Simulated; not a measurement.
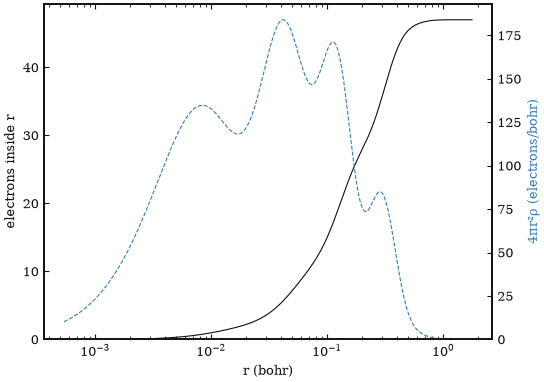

System: Np⁴⁶⁺ (Z = 93, 47 electrons), configuration [Kr] 4d10 5d1 (high spin). Method: scalar-relativistic Kohn-Sham, PBE, spin-polarised, spherical densities, finite nucleus; computed with the in-house radial solver.

The plot shows the number of electrons inside radius r (solid) and the radial density 4πr²ρ (dashed).

**Describe it and give its main numbers.**

The count levels off at 47 electrons. Half of them lie within 0.154 bohr, 90 % within 0.394 bohr and 99 % within 0.637 bohr. The radial density has minima at 0.0169, 0.0737 and 0.215 bohr, where the count stands at 1.8, 10.9 and 29.0; these part the shells that the density resolves.

The run behind this took 0.22 s on one thread (processor not recorded).
